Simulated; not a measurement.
Single-point calculation of CH₃NSi

CH₃NSi, computed with wB97X/aug-cc-pVDZ, RKS.

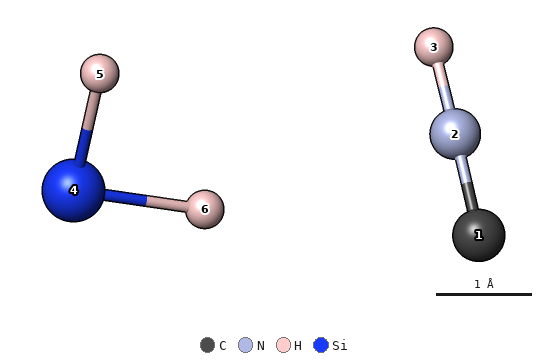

The input geometry (ball-and-stick view, seen on its broad side; atoms are numbered from 1 in the order of the input). Bond lengths as drawn: C–N 1.16 Å, H–N 1.00 Å and H–Si 1.48 to 1.49 Å.

Input
```yaml
basis:
  gaussian:
    orbitals: aug-cc-pVDZ
crystal:
  periodic: [false, false, false]
  atoms:
    - {symbol: C, position_ang: [-1.451500, -0.033220, -1.841920]}
    - {symbol: N, position_ang: [-0.735430, -0.879130, -1.504190]}
    - {symbol: H, position_ang: [-0.113960, -1.600030, -1.205250]}
    - {symbol: Si, position_ang: [0.865030, 1.239010, 1.570780]}
    - {symbol: H, position_ang: [0.391110, -0.068260, 2.100860]}
    - {symbol: H, position_ang: [0.667030, 0.929190, 0.132550]}
hamiltonian:
  xc: {name: wB97X}
```

Run on 1 thread of Intel Xeon @ 2.50GHz (Skylake/Cascade Lake), 189 GiB of memory available, shared host.

Launch command:
```bash
dft run in.yaml --threads 1 --pin off --max-ram 2610MiB --events-out events.jsonl --progress --plain --runs-dir runs
```

What the program printed
```
Functional definition: wB97X
  name "wB97X"
  parameter omega = 0.3/bohr
  parameter cx = 0.157706
  parameter cx1 = 0.726479
  parameter cx2 = 1.04760
  parameter cx3 = -5.70635
  parameter cx4 = 13.2794
  parameter css1 = -4.33879
  parameter css2 = 18.2308
  parameter css3 = -31.7430
  parameter css4 = 17.2901
  parameter cos1 = 2.37031
  parameter cos2 = -11.3995
  parameter cos3 = 6.58405
  parameter cos4 = -3.78132
  exchange = spin_sum(e_x_unif_sr(omega)*poly(b97_u_x, 1 - cx, cx1, cx2, cx3, cx4)) + cx*exact_x_sr(omega)
      + exact_x_lr(omega)
  correlation = spin_sum(e_c_pw_same_spin*poly(b97_u_same, 1, css1, css2, css3, css4))
      + integral(e_c_pw_opposite_spin*poly(b97_u_opposite, 1, cos1, cos2, cos3, cos4))
980 factors; their error is unknown
446 factors; integrals over basis functions are off by at most 2.0e-5 eV
mean field evaluation 1: about -10446.4008 eV, gradient 3.4e1 eV
mean field evaluation 2: about -10446.9631 eV, gradient 3.0e1 eV
mean field evaluation 4: about -10448.6838 eV, gradient 9.3e-1 eV
mean field evaluation 8: about -10448.7023 eV, gradient 7.3e-2 eV
mean field evaluation 16: about -10448.7024 eV, gradient 6.2e-5 eV
mean field -10448.70235584 eV, -383.9827291924 hartree, gradient 6.2e-5 eV, S^2 0.000000; 0 other end points of the search recorded, 0 dependent functions left out
reference -10448.70229713 eV, -383.9827270349 hartree; 15, 15 occupied and 85, 85 virtual orbitals, 980 factors
Total energy: -10448.70229713 eV, -383.9827270349 hartree
```

Key numbers

- outcome: converged
- total energy: −383.982727 hartree
- basis functions: 100
- SCF solution under orbital rotations: stable
- wall time: 9.3 s
- peak memory: 0.24 GiB
